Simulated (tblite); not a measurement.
**Geometry relaxation of C7H11N3 (part 1 of 3)**

C7H11N3, computed with GFN2-xTB geometry optimisation, gas phase (tblite 0.8.0).

It belongs to a series of runs on one base structure; here: iBu replaced by cBu.

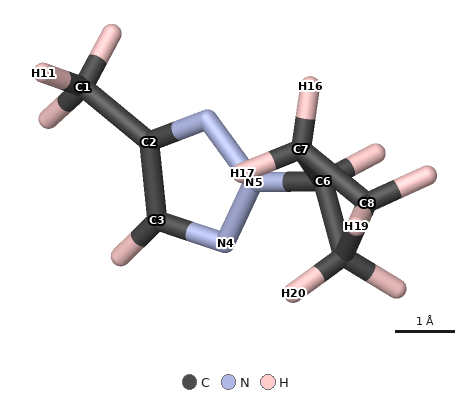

*The structure as given in the input (stick view, seen at a tilt; atoms are numbered from 1 in the order of the input).*

Bond lengths as drawn: C–C 1.38 to 1.53 Å, C–H 1.08 to 1.13 Å, C–N 1.35 to 1.44 Å and N–N 1.33 to 1.34 Å.

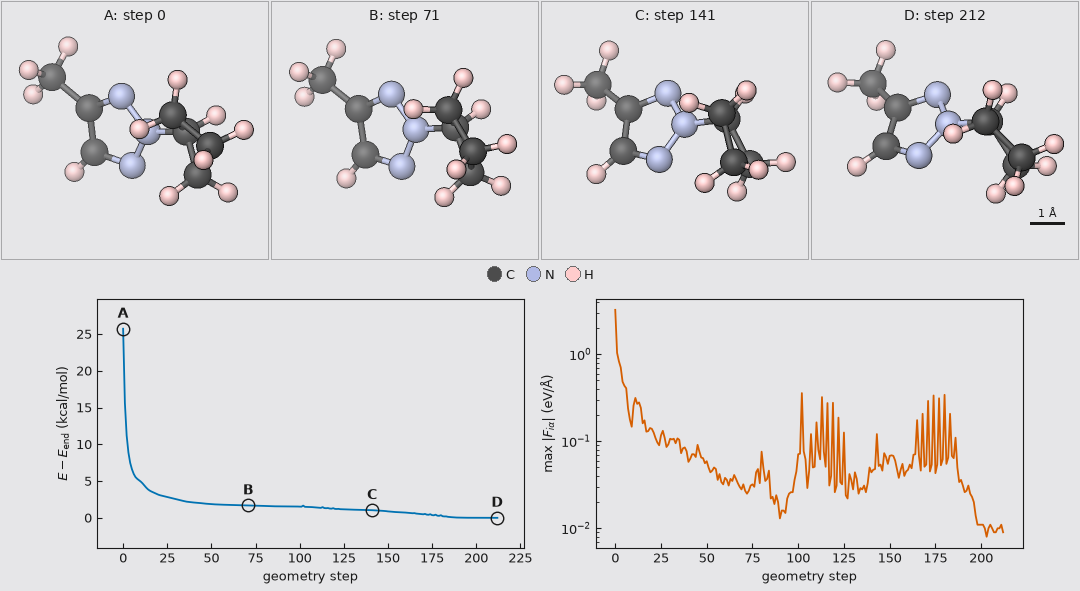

*Frames of the relaxation (ball-and-stick view, seen at a tilt) above the curves, on which the letters mark them (steps are counted from 0).*

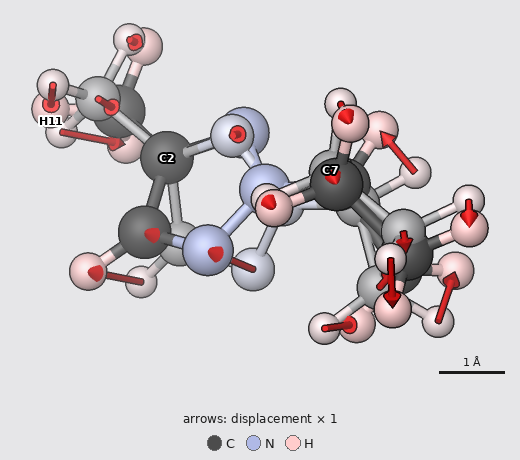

*Start (faint) and end (solid) with the displacements as red arrows, at true length (ball-and-stick view, seen at a tilt). The two geometries are laid on each other by the best rigid fit.*

H14 moves most after the best rigid fit: 1.86 Å. By element the largest moves are H 1.86 Å, N 1.44 Å, C 1.20 Å. Among the contacts that change: C3–N4 1.378 → 1.324 Å, C8–H18 1.132 → 1.088 Å, C1–C2 1.523 → 1.484 Å, C6–C9 1.502 → 1.539 Å. Among the angles that change: N5–C6–H15 117.9° → 106.6°, C8–C9–H21 108.2° → 117.0°, N5–C6–C7 108.6° → 116.2°. After 212 geometry steps the energy has fallen by 25.7 kcal/mol. Largest force component: 3.2 eV/Å at the start, 0.009 eV/Å at the end. (Atoms are counted from 1 in the order of the input.)

These pictures come from the run below.

## The input
```
{"job": {"kind": "relax", "xc": "GFN2-xTB", "basis": "xTB"}, "charge": 0, "multiplicity": 1}
C      3.639200    -0.481200     0.385300
C      2.272300     0.160000     0.187200
C      1.969600     1.494600     0.383500
N      0.628300     1.574300     0.079900
N      0.168900     0.361800    -0.238300
C     -1.171600     0.012200    -0.621000
C     -1.640900    -1.152500     0.251200
C     -3.030800    -0.539000     0.071500
C     -2.283500     0.793000     0.018900
N      1.168500    -0.518100    -0.179400
H      3.652600    -1.128100     1.266800
H      3.890800    -1.025300    -0.560600
H      4.375100     0.330200     0.556600
H      2.619800     2.304800     0.681100
H     -1.372700    -0.156100    -1.677500
H     -1.502700    -2.144400    -0.166000
H     -1.255100    -0.981100     1.283200
H     -3.461200    -0.798900    -0.942900
H     -3.689000    -0.691000     0.934900
H     -2.130800     1.115100     1.072000
H     -2.855600     1.486600    -0.632300
```

The first line tells a small driver script what to run in tblite; the rest is the geometry in Å.

Command:
```bash
OMP_NUM_THREADS=1 python <driver script> task.json out
```

## What the program printed
```
step      E/eV     max force
  0    -797.54398    3.509
  1    -797.98148    1.271
  2    -798.17301    1.142
  3    -798.27380    0.870
  4    -798.33483    0.503
  5    -798.37258    0.471
  6    -798.39995    0.425
  7    -798.41855    0.259
  8    -798.42918    0.197
  9    -798.43704    0.186
 10    -798.44542    0.263
 11    -798.45563    0.317
 12    -798.46758    0.270
 13    -798.47994    0.299
 14    -798.49037    0.250
 15    -798.49806    0.177
 16    -798.50380    0.180
 17    -798.50858    0.151
 18    -798.51334    0.151
 19    -798.51830    0.154
 20    -798.52273    0.163
 21    -798.52610    0.153
 22    -798.52870    0.123
 23    -798.53101    0.099
 24    -798.53346    0.107
 25    -798.53627    0.163
 26    -798.53926    0.168
 27    -798.54208    0.125
 28    -798.54464    0.104
 29    -798.54717    0.105
 30    -798.54989    0.113
 31    -798.55252    0.110
 32    -798.55478    0.135
 33    -798.55693    0.122
 34    -798.55928    0.114
 35    -798.56178    0.116
 36    -798.56384    0.085
 37    -798.56516    0.087
 38    -798.56628    0.096
 39    -798.56758    0.088
 40    -798.56871    0.064
 41    -798.56946    0.071
 42    -798.57004    0.079
 43    -798.57078    0.082
 44    -798.57235    0.077
 45    -798.57372    0.104
 46    -798.57493    0.084
 47    -798.57583    0.084
 48    -798.57669    0.076
 49    -798.57755    0.060
 50    -798.57836    0.069
 51    -798.57905    0.055
 52    -798.57967    0.054
 53    -798.58024    0.047
 54    -798.58077    0.056
 55    -798.58122    0.053
 56    -798.58158    0.037
 57    -798.58187    0.044
 58    -798.58215    0.042
 59    -798.58251    0.037
 60    -798.58283    0.046
 61    -798.58317    0.043
 62    -798.58348    0.044
 63    -798.58377    0.038
 64    -798.58409    0.042
 65    -798.58448    0.045
 66    -798.58485    0.038
 67    -798.58513    0.035
 68    -798.58532    0.036
 69    -798.58548    0.033
 70    -798.58569    0.032
 71    -798.58590    0.027
 72    -798.58608    0.030
 73    -798.58624    0.033
 74    -798.58642    0.033
 75    -798.58669    0.039
 76    -798.58708    0.036
 77    -798.58757    0.051
 78    -798.58808    0.054
 79    -798.58857    0.040
 80    -798.58894    0.079
 81    -798.58936    0.050
 82    -798.58982    0.041
 83    -798.59045    0.040
 84    -798.59077    0.050
 85    -798.59100    0.029
 86    -798.59113    0.027
 87    -798.59121    0.023
 88    -798.59127    0.025
 89    -798.59134    0.020
 90    -798.59139    0.016
 91    -798.59143    0.018
 92    -798.59148    0.017
 93    -798.59155    0.018
 94    -798.59164    0.024
 95    -798.59173    0.028
 96    -798.59183    0.029
 97    -798.59195    0.030
 98    -798.59215    0.042
 99    -798.59248    0.053
100    -798.59298    0.072
101    -798.59336    0.091
102    -798.58716    0.364
103    -798.59425    0.094
104    -798.59457    0.079
105    -798.59516    0.031
106    -798.59564    0.052
107    -798.59582    0.128
108    -798.59663    0.055
109    -798.59732    0.061
110    -798.59827    0.200
111    -798.59925    0.092
112    -798.60034    0.073
113    -798.59592    0.399
114    -798.60155    0.079
115    -798.60232    0.055
116    -798.60133    0.354
117    -798.60416    0.037
118    -798.60506    0.041
119    -798.60224    0.378
120    -798.60632    0.029
121    -798.60693    0.035
122    -798.60629    0.262
123    -798.60810    0.034
124    -798.60855    0.032
125    -798.60873    0.174
126    -798.60963    0.027
127    -798.60993    0.025
128    -798.61041    0.052
129    -798.61063    0.043
130    -798.61078    0.034
131    -798.61118    0.049
132    -798.61142    0.038
133    -798.61161    0.035
134    -798.61173    0.036
135    -798.61187    0.038
136    -798.61206    0.039
137    -798.61222    0.035
138    -798.61247    0.041
139    -798.61287    0.074
140    -798.61346    0.067
141    -798.61403    0.052
142    -798.61456    0.058
143    -798.61449    0.159
144    -798.61546    0.064
145    -798.61600    0.063
146    -798.61698    0.051
147    -798.61784    0.093
148    -798.61858    0.067
149    -798.61960    0.080
150    -798.62107    0.102
151    -798.62175    0.087
152    -798.62283    0.082
153    -798.62407    0.075
154    -798.62472    0.060
155    -798.62521    0.044
156    -798.62578    0.056
157    -798.62628    0.056
158    -798.62685    0.047
159    -798.62739    0.060
160    -798.62812    0.070
161    -798.62917    0.073
162    -798.63006    0.060
163    -798.63105    0.072
164    -798.63201    0.074
165    -798.63128    0.201
166    -798.63390    0.071
167    -798.63484    0.048
168    -798.63603    0.248
169    -798.63741    0.056
170    -798.63825    0.065
171    -798.63596    0.347
172    -798.64016    0.062
173    -798.64109    0.060
174    -798.63776    0.404
175    -798.64316    0.051
176    -798.64416    0.061
177    -798.64051    0.373
178    -798.64629    0.062
179    -798.64740    0.068
180    -798.64354    0.417
181    -798.64977    0.062
182    -798.65085    0.071
183    -798.65074    0.265
184    -798.65313    0.073
185    -798.65384    0.068
186    -798.65518    0.138
187    -798.65612    0.058
188    -798.65671    0.043
189    -798.65742    0.044
190    -798.65770    0.037
191    -798.65796    0.036
192    -798.65822    0.027
193    -798.65838    0.031
194    -798.65853    0.025
195    -798.65861    0.027
196    -798.65865    0.025
197    -798.65868    0.018
198    -798.65871    0.013
199    -798.65874    0.011
200    -798.65877    0.012
201    -798.65880    0.011
202    -798.65883    0.011
203    -798.65884    0.012
204    -798.65886    0.012
205    -798.65888    0.011
206    -798.65891    0.011
207    -798.65894    0.010
208    -798.65896    0.011
209    -798.65899    0.010
210    -798.65902    0.011
211    -798.65906    0.012
212    -798.65909    0.010
```

## Trajectory as extended XYZ (Å, eV, eV/Å), 23 of the 213 frames kept, from step=0 to step=212
```
21
Properties=species:S:1:pos:R:3:forces:R:3 step=0 energy=-797.54398
C     3.6392   -0.4812    0.3853   -0.4330   0.5200  -0.7580
C     2.2723    0.1600    0.1872    0.5610  -1.3880   0.1900
C     1.9696    1.4946    0.3835   -2.7750  -0.5890  -0.8710
N     0.6283    1.5743    0.0799    0.1630   0.9660   0.2700
N     0.1689    0.3618   -0.2383    3.2410   1.3430   0.0830
C    -1.1716    0.0122   -0.6210    1.5790   0.0620   1.4990
C    -1.6409   -1.1525    0.2512   -0.2100  -0.6040  -0.5410
C    -3.0308   -0.5390    0.0715   -0.4020  -0.6370   0.4860
C    -2.2835    0.7930    0.0189   -2.2030   0.9720  -0.4380
N     1.1685   -0.5181   -0.1794    0.1830  -0.1880  -0.1090
H     3.6526   -1.1281    1.2668   -0.0810  -0.0690  -0.4280
H     3.8908   -1.0253   -0.5606   -0.0620   0.2520   1.0520
H     4.3751    0.3302    0.5566   -0.3910  -0.4910  -0.2100
H     2.6198    2.3048    0.6811   -0.6500  -0.1740  -0.1660
H    -1.3727   -0.1561   -1.6775    0.5960   0.1360  -0.0450
H    -1.5027   -2.1444   -0.1660    0.2870  -0.2000   0.4490
H    -1.2551   -0.9811    1.2832   -0.3240  -0.6520  -0.8340
H    -3.4612   -0.7989   -0.9429    0.1680   0.1420   1.4340
H    -3.6890   -0.6910    0.9349   -0.2980  -0.0260  -0.6460
H    -2.1308    1.1151    1.0720    0.2310   0.2750  -1.1240
H    -2.8556    1.4866   -0.6323    0.8180   0.3490   0.7080
21
Properties=species:S:1:pos:R:3:forces:R:3 step=10 energy=-798.44542
C     3.6096   -0.4718    0.3660   -0.0270   0.0260  -0.0080
C     2.2697    0.1438    0.1777    0.0430   0.1500   0.0450
C     1.9054    1.4890    0.3547    0.0620  -0.0120   0.0020
N     0.6137    1.6157    0.0865   -0.0010  -0.1180   0.1020
N     0.2274    0.4035   -0.2250   -0.0880  -0.0340   0.0180
C    -1.1134    0.0201   -0.5499   -0.0330   0.0300   0.0440
C    -1.6493   -1.1938    0.2308    0.1050   0.0220  -0.1220
C    -3.0381   -0.5530    0.1115    0.0850   0.0020   0.0690
C    -2.3237    0.8060   -0.0016    0.1670  -0.0230  -0.1110
N     1.1755   -0.5104   -0.1953   -0.0130   0.0970   0.0860
H     3.6185   -1.1470    1.2228   -0.0760   0.0470  -0.0440
H     3.8950   -1.0452   -0.5131   -0.0290  -0.0120  -0.0200
H     4.3396    0.3169    0.5326    0.0370  -0.0310   0.0060
H     2.5080    2.3205    0.6619   -0.0580  -0.0120  -0.0530
H    -1.1892   -0.1133   -1.6417   -0.0190  -0.0470   0.2580
H    -1.4572   -2.1848   -0.1687   -0.1320   0.0020  -0.1140
H    -1.2810   -1.1516    1.2589   -0.0680  -0.0440  -0.1250
H    -3.5154   -0.8341   -0.8275    0.0070   0.0650   0.0510
H    -3.7405   -0.7074    0.9229    0.0150   0.0690   0.1340
H    -2.1026    1.2337    0.9782    0.0020  -0.0880  -0.1200
H    -2.7609    1.5798   -0.6275    0.0210  -0.0860  -0.0980
21
Properties=species:S:1:pos:R:3:forces:R:3 step=19 energy=-798.51830
C     3.6076   -0.4512    0.3523   -0.0190  -0.0200   0.0160
C     2.2848    0.1978    0.1842    0.0460   0.0580   0.0450
C     1.8883    1.5282    0.3790    0.0440   0.0440  -0.0630
N     0.5831    1.6128    0.1597   -0.0320  -0.1030   0.0220
N     0.2241    0.3881   -0.1359   -0.0120  -0.0430  -0.0880
C    -1.0883   -0.0157   -0.5219   -0.0080   0.0390  -0.0770
C    -1.6711   -1.2430    0.1975    0.0920   0.0950  -0.0680
C    -3.0298   -0.5314    0.1479   -0.0140  -0.0130   0.0370
C    -2.2898    0.8021   -0.0362    0.1080  -0.0230  -0.0530
N     1.1983   -0.4903   -0.1461    0.0080   0.0320   0.0590
H     3.5457   -1.1339    1.1984    0.1420   0.0100   0.0580
H     3.8535   -1.0447   -0.5251    0.0080   0.0340  -0.0480
H     4.3852    0.2888    0.5250   -0.0380  -0.0300   0.0210
H     2.4692    2.3921    0.6302   -0.0140  -0.0400   0.0430
H    -1.1090   -0.1541   -1.6091    0.0100   0.0150   0.0150
H    -1.5581   -2.2011   -0.3066   -0.0740   0.0620   0.0700
H    -1.2830   -1.3080    1.2136   -0.0280  -0.0730  -0.0750
H    -3.5813   -0.8041   -0.7473   -0.0960  -0.0120  -0.0020
H    -3.6686   -0.6284    1.0169   -0.0810  -0.0020   0.1000
H    -2.0709    1.2856    0.9149   -0.0290   0.0160  -0.0910
H    -2.6989    1.5272   -0.7373   -0.0120  -0.0460   0.0800
21
Properties=species:S:1:pos:R:3:forces:R:3 step=29 energy=-798.54717
C     3.6302   -0.4360    0.3689   -0.0030   0.0200   0.0050
C     2.2968    0.2037    0.2357   -0.0790  -0.0570   0.0100
C     1.8801    1.5317    0.3940   -0.0770   0.0020   0.0200
N     0.5767    1.5932    0.1543   -0.0880  -0.0410   0.0410
N     0.2303    0.3593   -0.1232    0.0030  -0.0250  -0.0610
C    -1.0822   -0.0392   -0.5470    0.0410   0.0040  -0.0100
C    -1.7013   -1.2629    0.1547    0.0400   0.0510  -0.0290
C    -3.0383   -0.5085    0.1917    0.0020   0.0180  -0.0010
C    -2.2771    0.8003   -0.0738    0.0690  -0.0110  -0.0040
N     1.2205   -0.5022   -0.0989   -0.0710  -0.0770   0.0030
H     3.6376   -1.1296    1.2080   -0.0490  -0.0190   0.0160
H     3.8384   -1.0041   -0.5352    0.0760  -0.0090   0.0070
H     4.4090    0.3029    0.5277   -0.0050   0.0920  -0.0430
H     2.4281    2.4092    0.6633    0.0690   0.0010   0.0030
H    -1.0672   -0.1626   -1.6352   -0.0180  -0.0100   0.0050
H    -1.6767   -2.2031   -0.3920    0.0360   0.0470   0.0330
H    -1.2777   -1.4059    1.1469    0.0050  -0.0220  -0.0460
H    -3.6801   -0.7843   -0.6417   -0.0170   0.0130  -0.0200
H    -3.6145   -0.5686    1.1106    0.0390   0.0230   0.0520
H    -2.0339    1.3330    0.8428   -0.0270   0.0340  -0.0400
H    -2.7076    1.4906   -0.7973    0.0530  -0.0350   0.0580
```
